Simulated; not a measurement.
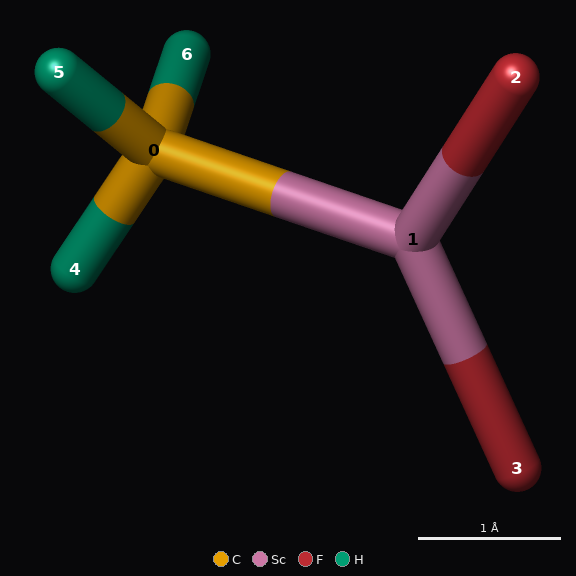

Starting geometry of the run. Atoms are numbered from 0, in the order of the input.

The calculation was set up as follows.

```yaml
crystal:
  periodic: [false, false, false]
  atoms:
    - {symbol: C, position_ang: [-0.410646, 0.889727, -0.216005]}
    - {symbol: Sc, position_ang: [0.461089, -1.043941, 0.269449]}
    - {symbol: F, position_ang: [1.986310, -1.064642, 1.303037]}
    - {symbol: F, position_ang: [-0.348357, -2.556154, -0.403684]}
    - {symbol: H, position_ang: [-1.469741, 0.822205, -0.490945]}
    - {symbol: H, position_ang: [-0.325191, 1.606497, 0.610017]}
    - {symbol: H, position_ang: [0.106546, 1.346297, -1.071870]}
basis:
  gaussian: {orbitals: def2-SVP}
hamiltonian: {xc: {name: BLYP}}
md: {timestep: 2 fs, n_steps: 50, ensemble: nvt_langevin, temperature: 700, initial_velocities: maxwell_boltzmann, friction: 0.01, seed: 290}
```

Command:

```sh
dft run in.yaml --threads 4 --pin off --events-out ev --progress --plain --max-ram 10444MiB
```

Result (its end):

```
mean field -27215.45465992 eV, -1000.1495114543 hartree, gradient 2.7e-5 eV, S^2 0.000000; 1 other end points of the search recorded, 0 dependent functions left out
the calculation of the forces begins
reference -27215.45509815 eV, -1000.1495275590 hartree; 24, 24 occupied and 64, 64 virtual orbitals, 1010 factors
md step    50: t =   100.00 fs  T =   462.9 K  F+E_penalty+E_count = -27215.45465992 eV  E_kin = 0.418812 eV  (31 SCF iters)
Total energy: -27215.45509815 eV, -1000.1495275590 hartree
Atom 0 at    -0.343018     0.559956    -0.592097 Å, force     1.875471     0.936952    -0.689199 eV/Å
Atom 1 at     0.246778    -1.221972     0.433427 Å, force     1.109606     0.308545     0.620578 eV/Å
Atom 2 at     1.979740    -0.907418     1.024773 Å, force    -0.449601    -0.262723    -0.012215 eV/Å
Atom 3 at    -0.051334    -2.709958    -0.562977 Å, force    -0.142934    -0.493623    -0.303427 eV/Å
Atom 4 at     0.255051     1.486048    -0.239271 Å, force    -0.511928    -1.049725    -0.525954 eV/Å
Atom 5 at    -0.249507     0.443425    -1.736054 Å, force    -0.653453     0.335455     1.284244 eV/Å
Atom 6 at    -1.327476     0.675863    -0.143229 Å, force    -1.227160     0.225119    -0.374028 eV/Å
Dipole moment:    -0.548986     0.001672     0.545341 e Å
```

Self-consistency was reached.

The calculation behind this (7 atoms in its input) took 40 s on 4 threads of Arm Neoverse V2. The host was shared with other jobs. The program was a development build.
